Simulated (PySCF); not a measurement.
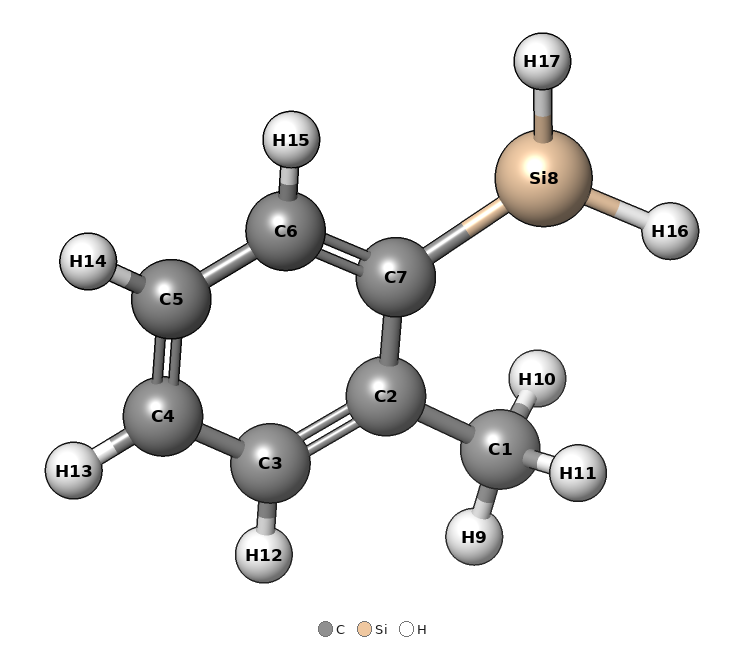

Charge 0, doublet. Computed geometry: GFN2-xTB optimisation. No frequency run is at hand to confirm it as a minimum. Level of theory: UKS B3LYP, pcH-1 on C H Si, non-relativistic (PySCF 2.14.0). Fermi-contact and spin-dipolar terms alone, no spin-orbit part.

Which nucleus has the largest dipolar (anisotropic) hyperfine coupling?

Answer. 29Si at Si8: principal values −172.0, 85.8, 86.2 MHz.

List the isotropic and dipolar parts for the nuclei with the largest dipolar parts, one of each equivalent set.

```
atom  isotope  a_iso (MHz)  dipolar part (MHz)
 Si8     29Si       −205.9  −172.0, 85.8, 86.2
  C4      13C         11.0    −9.8, −8.8, 18.5
  C6      13C         12.2    −8.9, −8.3, 17.2
  C2      13C         10.9    −8.8, −8.2, 17.0
 H16       1H        −28.4     −11.4, 3.2, 8.2
 H17       1H        −27.4     −11.2, 3.2, 8.1
  C7      13C        −16.1      −9.4, 4.5, 5.0
  C5      13C         −9.3      −7.4, 3.2, 4.1
```

The geometry is semi-empirical. Around Si such bond lengths and angles can be off by a tenth of an ångström or more and by several degrees, and values that hang on the shape move with them.

Cost: the PySCF run behind this (17 atoms in its input) took 2.3 min (wall time) on one thread of Intel Xeon Platinum 8259CL, with a peak memory of 1.1 GiB. The host was shared with other jobs.
